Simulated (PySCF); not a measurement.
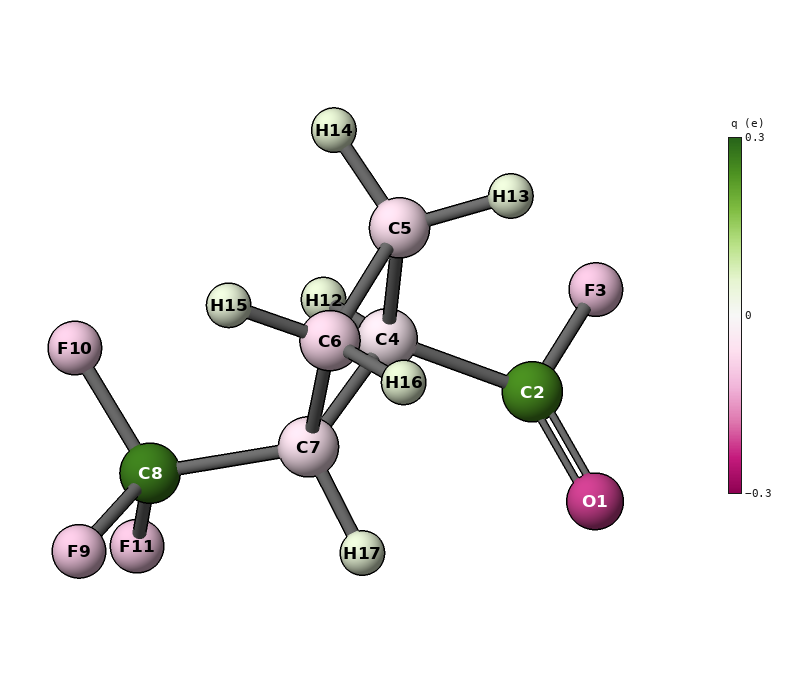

Atoms are coloured by their Hirshfeld charges. The geometry was computed by an optimisation with GFN2-xTB. No frequency run is at hand to confirm it as a minimum. Method: PBE0/pcSseg-1, gas phase (PySCF 2.14.0).

Give the Hirshfeld charges atom by atom.

```tsv
atom	value (e)
O1	−0.22
C2	0.24
F3	−0.09
C4	−0.04
C5	−0.06
C6	−0.07
C7	−0.05
C8	0.26
F9	−0.09
F10	−0.09
F11	−0.10
H12	0.05
H13	0.05
H14	0.05
H15	0.04
H16	0.05
H17	0.05
```

Timing: the PBE0/pcSseg-1 NMR shielding run behind this (17 atoms in its input) took 39 s (wall time) on one thread of Arm Neoverse V1, with a peak memory of 1 GiB. The host was shared with other jobs.
